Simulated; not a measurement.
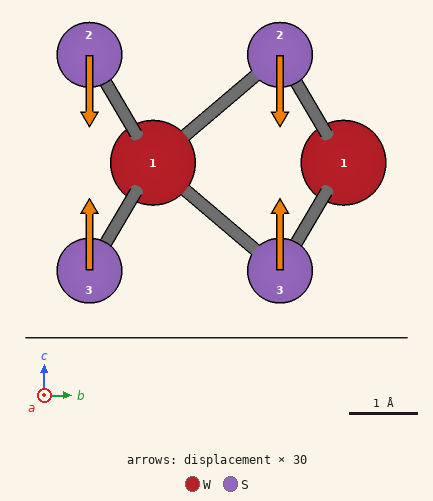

A relaxation of a slab of composition WS2 (coarse preliminary run). The starting structure is drawn; orange arrows show the displacements (the part carried along by the change of the cell is left out), 30 times their true length.

A ball-and-stick model of the 2 × 2 repeat of the cell, outlined in the plane, without the vacuum, seen along the a axis.

Level of theory: DFT PBE, scalar-relativistic, plane waves, PAW.

Input
```yaml
crystal:
  lattice:
    - [3.277692, 0.0, 0.0]
    - [-1.638846, 2.838565, 0.0]
    - [0.0, 0.0, 18.0]
  atoms:
    - { symbol: W, position: [0.33333333, 0.66666667, 0.5] }
    - { symbol: S, position: [0.66666667, 0.33333333, 0.58931663] }
    - { symbol: S, position: [0.66666667, 0.33333333, 0.41068337] }
  periodic: [true, true, false]
basis:
  ecutwfc: 420
kpoints:
  mp_grid: { grid: [6, 6, 1] }
hamiltonian:
  xc: pbe
scf:
  occupations: { method: gaussian, width: 0.1 }
output:
  forces: true
  stress: true
  eigenvalues: true
relax:
  adjacent_minimum: "off"
  f_tol: 0.05
  max_steps: 80
  cell: { stress_2d_tol: 0.02 }
```

Command:
```bash
dft run input.yaml --threads 4 --pin off --max-ram 11264MiB --backend cpu --events-out ev --progress --plain --runs-dir out
```

Question: What did the optimiser do to the structure, and how much energy did it gain?

Answer: The largest moves, 0.036 Å, are those of S2 and S3. S3 goes along the normal (+c). W stays in place. In the plane the drawn cell goes a 6.555 → 6.375 Å (−2.8 %), b 6.555 → 6.375 Å (−2.8 %). Among the contacts that change: W1–W1 3.278 → 3.187 Å, W1–S2 2.483 → 2.420 Å. Over 4 accepted moves (5 points after the start) the energy falls by 0.154 eV per cell of the calculation. The largest force component goes from 1.2 to 0.0009 eV/Å. The SCF was repeated once at an unchanged geometry on a basis and grid sized afresh for the cell, which shifted the energy by 0.4 meV per cell of the calculation at most. The program noted that it reset the height of the cell. The run took 2.8 s on 4 threads of AMD EPYC 9R45 96-Core Processor (Zen 5), with other jobs on the host, peak memory 0.59 GiB.
